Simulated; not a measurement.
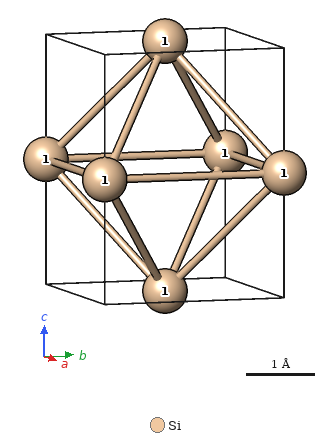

**Figure 1.** The starting structure (ball-and-stick view of the cell 2 times as large as that of the calculation, set on its symmetry axes, seen slightly off an axis; atoms are numbered from 1 in the order of the input). Near neighbours in the crystal (not all of them lie inside the picture): Si has 12 Si at 2.70 to 2.78 Å.

**Run report: Si, geometry relaxation**

Si (I4/mmm, 1 atom in the cell), computed with DFT PBE, scalar-relativistic, plane waves, PAW, no spin polarisation.

The structure was made by a generator, so it may or may not be a known phase. Figures and captions count atoms from 1; the log counts them from 0 in places.

### Input file
```yaml
crystal:
  lattice:
    - [-1.3910606515, 1.3910606515, 1.8552352072]
    - [1.3910606515, -1.3910606515, 1.8552352072]
    - [1.3910606515, 1.3910606515, -1.8552352072]
  atoms:
    - { symbol: Si, position: [0.5, 0.5, 0.0] }
basis:
  ecutwfc: 420
kpoints:
  mp_grid: { grid: [8, 8, 8] }
hamiltonian:
  xc: pbe
scf:
  occupations: { method: gaussian, width: 0.1 }
  lower_state_search: "off"
output:
  forces: true
  stress: true
  eigenvalues: true
relax:
  adjacent_minimum: "off"
  f_tol: 0.04
  max_steps: 70
  cell: { stress_tol: 0.4 }
```

Launch command:
```bash
dft run input.yaml --threads 1 --pin off --max-ram 2560MiB --backend cpu --events-out ev --progress --plain --runs-dir out
```

### Output
```
Engine: dft, aarch64-unknown-linux-gnu
Pseudopotentials: kind: paw
Pseudopotential: Si, paw, valence charge 4, recommended cutoff 420 eV (normal), Si.paw
Functional definition: PBE
  parameter kappa = 0.804
  parameter beta = 0.06672455060314922
  exchange = pbe_x(kappa = kappa, mu = beta*pi^2/3)
  correlation = pbe_c(beta = beta)
Crystal: 1 atoms, lattice volume = 14.360 Å³
Basis set: ecut = 420 eV, 275 PW (Γ), exchange–correlation on 40×40×40 points (8 copies of the dense FFT grid, shifted against one another)
Bands: 6, of which v1, the nominal top of the filled ones, is band 2 counted from 1 (1 counted from 0)
Symmetry: 16 space group operations
Space group: I4/mmm (ITA 139), of the structure as read, at distance tolerance 2.4e-5 Å
k-points: 59 of 512
Non-local potential: Si, projectors of the file, l = 0: 2, l = 1: 2, l = 2: 2
PAW form: soft (Blöchl's): semilocal exchange-correlation on the pseudo side does not see the compensation charge
PAW one-centre angular grid: Si, 110 points (default); XC on 64 Gauss nodes
Initial density: superposition of atomic densities (neutral atoms: chi_scale 0, normalization atom), corrected by the library's trained network
Initial wavefunctions: pseudopotential atomic-orbital guess
Functional: x = pbe(κ = 0.804, μ = 0.2195149727645171), c = pbe(β = 0.06672455060314922)
SCF iter   1: F=—  HF=-635.255153 eV  |F-HF|=—  |Δ(HF+E_count)|=         —  Δρ=2.37e-3  dr2=5.72e-4  ethr=1.77e-3  ⟨swp⟩=4.9  Hψ=3288  notcnv=0
preconditioner: auto → none  [insulator: Δε(μ)=0.166 eV  Ē_g=13.743 eV  σ=0.100 eV  W_gap=0.65  n_scr=0 (ndim 8)  ℏωp=19.6 eV  f_vac=0.000  D(μ)=0.38/eV (n_scr^D=0)  ε∞_Penn≈3.0]
SCF iter   2: F=—  HF=-635.255144 eV  |F-HF|=—  |Δ(HF+E_count)|=   8.96e-6  Δρ=1.11e-3  dr2=1.21e-4  ethr=1.43e-5  ⟨swp⟩=1.3  Hψ=844  notcnv=0
SCF iter   3: F=—  HF=-635.255150 eV  |F-HF|=—  |Δ(HF+E_count)|=   5.30e-6  Δρ=6.20e-5  dr2=4.40e-7  ethr=3.03e-6  ⟨swp⟩=1.1  Hψ=340  notcnv=0
SCF iter   4: F=—  HF=-635.255152 eV  |F-HF|=—  |Δ(HF+E_count)|=   2.69e-6  Δρ=2.52e-5  dr2=5.36e-8  ethr=1.10e-8  ⟨swp⟩=2.2  Hψ=454  notcnv=0
iter 5 did not close the SCF: its close was put off for the readings that it lacked (scf_convergence_deferred on its scf_iter line)
SCF iter   5: F=-635.255152 eV  HF=-635.255152 eV  |F-HF|=1.18e-10  |Δ(HF+E_count)|=   1.75e-8  Δρ=3.23e-6  dr2=1.20e-9  ethr=1.34e-9  ⟨swp⟩=2.0  Hψ=453  notcnv=0
SCF iter   6: F=-635.255152 eV  HF=-635.255152 eV  |F-HF|=4.95e-11  |Δ(HF+E_count)|=  1.31e-11  Δρ=1.22e-6  dr2=2.00e-10  ethr=3.01e-11  ⟨swp⟩=1.6  Hψ=1040  notcnv=0
SCF 1 converged in 6 iterations: F = -635.255152 eV  dr2 = 2.00e-10
  greatest PAW one-centre occupation: 0.680 electrons in one spin orbital (limit 2), on the Si atom at site 0 (counted from 0), in its partial waves of l = 0
relax step   1: F+E_penalty+E_count = -635.25515244 eV  Δ(F+E_penalty+E_count) = +0.000e0 eV  max|allowed force component| = 0.000e0 eV/Å  Δτ_max = 0.0000 Å  P = +1.294 GPa  Ω = 14.360 Å³  (6 SCF iters, dr2 threshold 1.00e-7 eV, accepted)
Crystal: 1 atoms, lattice volume = 14.506 Å³
Initial density: handed on by an earlier stage of this run
Initial wavefunctions: those handed on with the density
iter 1 solved again at ethr=1.86e-7 eV; its pass at ethr=3.10e-3 eV (dr2=7.42e-6 eV) is discarded
SCF iter   1: F=—  HF=-635.255848 eV  |F-HF|=—  |Δ(HF+E_count)|=         —  Δρ=2.39e-4  dr2=7.58e-6  ethr=1.86e-7  ⟨swp⟩=2.3  Hψ=3472  notcnv=0
preconditioner: auto → none  [insulator: Δε(μ)=0.163 eV  Ē_g=13.655 eV  σ=0.100 eV  W_gap=0.66  n_scr=0 (ndim 8)  ℏωp=19.5 eV  f_vac=0.000  D(μ)=0.43/eV (n_scr^D=0)  ε∞_Penn≈3.0]
SCF iter   2: F=—  HF=-635.255847 eV  |F-HF|=—  |Δ(HF+E_count)|=   7.60e-7  Δρ=1.06e-4  dr2=1.44e-6  ethr=1.86e-7  ⟨swp⟩=1.1  Hψ=357  notcnv=0
SCF iter   3: F=-635.255846 eV  HF=-635.255846 eV  |F-HF|=3.36e-10  |Δ(HF+E_count)|=   1.14e-6  Δρ=5.25e-6  dr2=1.93e-9  ethr=2.50e-9  ⟨swp⟩=3.0  Hψ=1219  notcnv=0
SCF 2 converged in 3 iterations: F = -635.255846 eV  dr2 = 1.93e-9
relax step   2: F+E_penalty+E_count = -635.25584577 eV  Δ(F+E_penalty+E_count) = -6.933e-4 eV  max|allowed force component| = 0.000e0 eV/Å  Δτ_max = 0.0000 Å  P = +0.316 GPa  Ω = 14.506 Å³  energy of the carried Pulay correction = -3.125e-5 eV  (3 SCF iters, dr2 threshold 1.00e-7 eV, accepted)
Crystal: 1 atoms, lattice volume = 14.574 Å³
iter 1 solved again at ethr=2.11e-7 eV; its pass at ethr=3.10e-3 eV (dr2=8.45e-6 eV) is discarded
SCF iter   1: F=—  HF=-635.256032 eV  |F-HF|=—  |Δ(HF+E_count)|=         —  Δρ=2.61e-4  dr2=8.53e-6  ethr=2.11e-7  ⟨swp⟩=2.1  Hψ=3430  notcnv=0
preconditioner: auto → none  [insulator: Δε(μ)=0.124 eV  Ē_g=13.616 eV  σ=0.100 eV  W_gap=0.58  n_scr=0 (ndim 8)  ℏωp=19.5 eV  f_vac=0.000  D(μ)=0.51/eV (n_scr^D=0)  ε∞_Penn≈3.0]
SCF iter   2: F=—  HF=-635.256033 eV  |F-HF|=—  |Δ(HF+E_count)|=   1.50e-6  Δρ=1.18e-4  dr2=1.66e-6  ethr=2.11e-7  ⟨swp⟩=1.0  Hψ=354  notcnv=0
SCF iter   3: F=-635.256033 eV  HF=-635.256033 eV  |F-HF|=9.54e-10  |Δ(HF+E_count)|=   4.23e-7  Δρ=6.28e-6  dr2=3.12e-9  ethr=2.50e-9  ⟨swp⟩=2.8  Hψ=1141  notcnv=0
SCF 3 converged in 3 iterations: F = -635.256033 eV  dr2 = 3.12e-9
  greatest PAW one-centre occupation: 0.681 electrons in one spin orbital (limit 2), on the Si atom at site 0 (counted from 0), in its partial waves of l = 0
relax step   3: F+E_penalty+E_count = -635.25603277 eV  Δ(F+E_penalty+E_count) = -1.870e-4 eV  max|allowed force component| = 0.000e0 eV/Å  Δτ_max = 0.0000 Å  P = +0.117 GPa  Ω = 14.574 Å³  energy of the carried Pulay correction = -4.636e-5 eV  (3 SCF iters, dr2 threshold 1.00e-7 eV, accepted)
Initial wavefunctions: pseudopotential atomic-orbital guess (no wavefunctions were taken with the density)
iter 1 solved again at ethr=3.70e-8 eV; its pass at ethr=3.10e-3 eV (dr2=1.48e-6 eV) is discarded
SCF iter   1: F=—  HF=-635.256091 eV  |F-HF|=—  |Δ(HF+E_count)|=         —  Δρ=1.43e-5  dr2=5.19e-9  ethr=3.70e-8  ⟨swp⟩=3.3  Hψ=4415  notcnv=0
SCF iter   2: F=—  HF=-635.256095 eV  |F-HF|=—  |Δ(HF+E_count)|=   4.43e-6  Δρ=7.14e-6  dr2=1.20e-9  ethr=1.30e-10  ⟨swp⟩=2.0  Hψ=439  notcnv=0
SCF iter   3: F=-635.256095 eV  HF=-635.256095 eV  |F-HF|=6.03e-12  |Δ(HF+E_count)|=   7.45e-9  Δρ=2.67e-7  dr2=2.45e-12  ethr=1.60e-11  ⟨swp⟩=4.2  Hψ=1031  notcnv=0
SCF 4 converged in 3 iterations: F = -635.256095 eV  dr2 = 2.45e-12
relax step   4: F+E_penalty+E_count = -635.25609524 eV  Δ(F+E_penalty+E_count) = -6.247e-5 eV  max|allowed force component| = 0.000e0 eV/Å  Δτ_max = 0.0000 Å  P = +0.124 GPa  Ω = 14.574 Å³  stress off target by 3.17e-1 GPa  SCF on the basis re-selected at this cell (its energy is not comparable with the rows above)  (3 SCF iters)
```

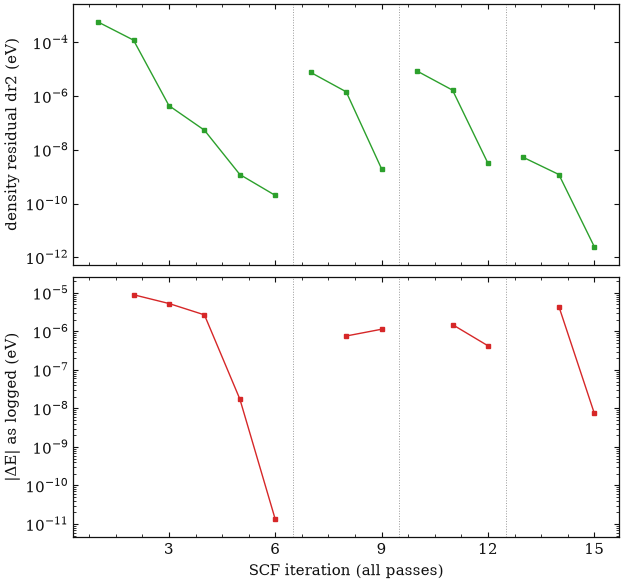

**Figure 2.** Convergence of the self-consistent field: density residual dr2 and size of the energy change against the SCF iteration. The dotted lines part the SCF passes of the relaxation: geometry steps, rejected trials and re-solves on a re-selected basis. The passes take 6, 3, 3 and 3 iterations.

```
basis re-selected at this cell: Δ(F+E_penalty+E_count) = -6.247e-5 eV, ΔP = +0.008 GPa vs the last step (what re-selecting the basis moved, of the pressure what is left beyond the Pulay correction that the steps carried, after the strain that the cell walked since its last selection, with what the two solves' SCF thresholds leave and, on support functions, any second-order correction that the steps lacked; it is no measure of the basis error at this ecutwfc). This SCF's stress stands 3.17e-1 GPa from its target on what of the cell is left free (relax.cell.stress_tol is 4.00e-1 GPa) and its largest allowed force component is 0.00e0 eV/Å (relax.f_tol is 4.00e-2 eV/Å): within both
SCF converged after 3 iterations
Free energy (F): -635.256095 eV
Harris-Foulkes:  -635.256095 eV  (|F-HF|=6.03e-12)
Internal energy: -635.253528 eV  (E = F + TS)
E sigma→0 (E₀):  -635.254812 eV
Entropy (-TS):   -0.002567 eV (-2.567 meV/atom)
Fermi energy:    10.676722 eV
--- Per-component energies (eV) ---
  E_band       = 19.835629
  E_kinetic    = 40.867027
  E_local      = 2.348401  (includes V_loc(G=0)·N_el)
  E_nonlocal   = 25.400653
  E_hartree    = 0.434217
  E_xc         = -56.022608
  E_vxc        = -47.822650  (∫ρ·V_xc dr)
  E_paw        = -512.071362  (= ΣΔE_a)
  E_vpaw       = -1.826243  (= ΣTr[D̂ρ^β])
  E_aug_tail   = 0.000007  (compensation charges beyond the density's cutoff)
  E_ewald      = -136.209864
  E_smearing   = -0.002567  (= −TS)
  E_closure    = 0.000000  (closes the sum)
  Σ components = -635.256095   (vs F -635.256095, Δ=0.00e0)
--- Forces (eV/Å), atoms counted from 1 ---
  atom   1  Si     0.00000000     0.00000000     0.00000000
  max |Σ_I F_I| component: 1.97e-31 eV/Å
--- Stress (GPa, compression-positive) ---
        0.316558      -0.000000       0.000000
       -0.000000       0.316558       0.000000
        0.000000      -0.000000      -0.259787
  P = ⅓ Tr σ = 0.1244 GPa (1.244 kbar)
--- Band table (eV; the first three rows and the last of 59) ---
  k-point 0: bands = ["-3.7561", "21.6036", "21.7455", "21.7455", "22.3018", "22.3018"]
  k-point 1: bands = ["-3.1761", "18.4638", "18.9718", "20.1748", "20.3349", "24.0595"]
  k-point 2: bands = ["-1.4455", "15.8980", "15.9542", "16.5065", "17.5487", "20.0684"]
  k-point 58: bands = ["5.8910", "7.0783", "13.0669", "13.0669", "14.6133", "16.4988"]
--- Relaxed structure (3 steps of the walk, 3 accepted, 1 SCFs on fresh bases) ---
  F+E_penalty+E_count = -635.25609524 eV   max|allowed force component| = 0.000e0 eV/Å   (the final SCF, on the basis selected at the relaxed cell)
  cell:  # Å, volume = 14.5737 Å³
    - [-1.398303292287926, 1.398303292287926, 1.863409905073347]
    - [1.398303292287926, -1.398303292287926, 1.863409905073347]
    - [1.398303292287926, 1.398303292287926, -1.863409905073347]
  atoms:
    - { symbol: Si, position: [0.49999999999999994, 0.49999999999999994, 7.884648055543748e-35] }
```

### Trajectory as extended XYZ (Å, eV, eV/Å), 4 frames, from step=1 to step=4
```
1
Lattice="-1.3911 1.3911 1.8552 1.3911 -1.3911 1.8552 1.3911 1.3911 -1.8552" Properties=species:S:1:pos:R:3:forces:R:3 step=1 energy=-635.25515 pressure_GPa=1.29
Si    0.0000    0.0000    1.8552    0.0000   0.0000   0.0000
1
Lattice="-1.3945 1.3945 1.8647 1.3945 -1.3945 1.8647 1.3945 1.3945 -1.8647" Properties=species:S:1:pos:R:3:forces:R:3 step=2 energy=-635.25585 pressure_GPa=0.32
Si    0.0000    0.0000    1.8647    0.0000   0.0000   0.0000
1
Lattice="-1.3983 1.3983 1.8634 1.3983 -1.3983 1.8634 1.3983 1.3983 -1.8634" Properties=species:S:1:pos:R:3:forces:R:3 step=3 energy=-635.25603 pressure_GPa=0.12
Si    0.0000    0.0000    1.8634    0.0000   0.0000   0.0000
1
Lattice="-1.3983 1.3983 1.8634 1.3983 -1.3983 1.8634 1.3983 1.3983 -1.8634" Properties=species:S:1:pos:R:3:forces:R:3 step=4 energy=-635.25609 pressure_GPa=0.12
Si    0.0000    0.0000    1.8634    0.0000   0.0000   0.0000
```

### Results in brief

```tsv
quantity	value
outcome	converged
space group (tolerance 0.01 Å)	I4/mmm (139)
electrons treated	4
free energy	−635.2561 eV
Fermi energy	10.677 eV
gap on the k-point mesh	none (metallic)
pressure	0.12 GPa
final volume	14.57 Å³
largest force (length of the vector) at the end	under 0.001 eV/Å
final cell	a = 2.717 Å, b = 2.717 Å, c = 2.717 Å, α = 118.06°, β = 118.06°, γ = 93.40°
hardware	1 thread of Arm Neoverse V2, 24 GiB of memory available, shared host
wall time	2.2 s
peak memory	0.25 GiB
```
